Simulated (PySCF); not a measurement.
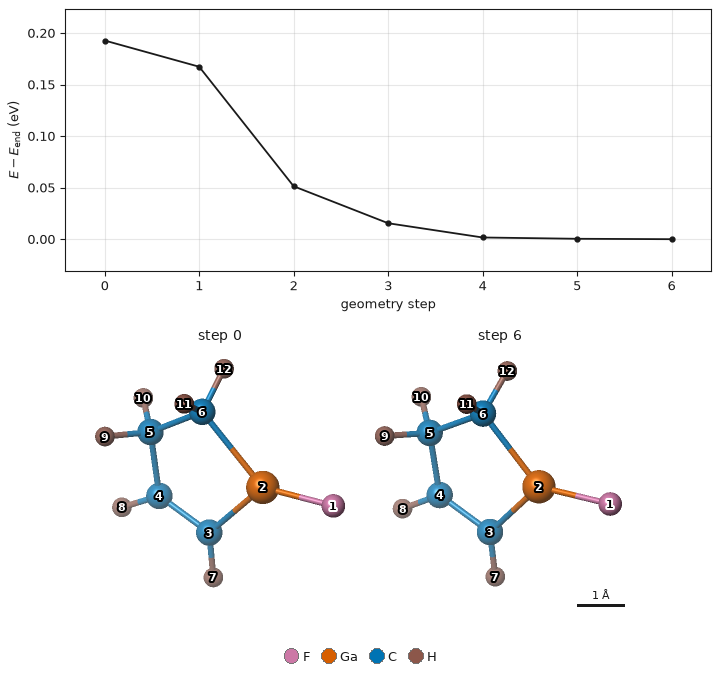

First and last geometry of a relaxation of C$_{4}$H$_{6}$FGa, with the history of the run. The picture is a ball-and-stick view, seen at a tilt.

The start comes from GFN2-xTB. Its atoms were then displaced at random by about 0.01 Å.

Level of theory: PBE0-D3(BJ)/def2-SVP geometry optimisation, gas phase (PySCF). 

### Read the history and describe the run.

It converged. The largest move after the best rigid fit is that of Ga2, 0.088 Å. Largest moves by element: Ga 0.088 Å, H 0.085 Å, F 0.078 Å, C 0.040 Å. Near-neighbour distances that change, for instance: Ga2–C6 2.067 → 1.968 Å, Ga2–C3 2.007 → 1.933 Å, C4–C5 1.552 → 1.517 Å, C4–H8 1.067 → 1.100 Å. Among the angles between lasting bonds that change: C3–Ga2–C6 93.1° → 96.5°, C3–C4–H8 124.6° → 121.4°, F1–Ga2–C6 134.2° → 131.3°. After 6 geometry steps the energy has fallen by 0.193 eV.

Cost: the PBE0-D3(BJ)/def2-SVP geometry optimisation behind this (12 atoms in its input) took 80 s on one thread of Arm Neoverse V1, with a peak memory of 0.51 GiB. The host was shared with other jobs, which can slow a run.
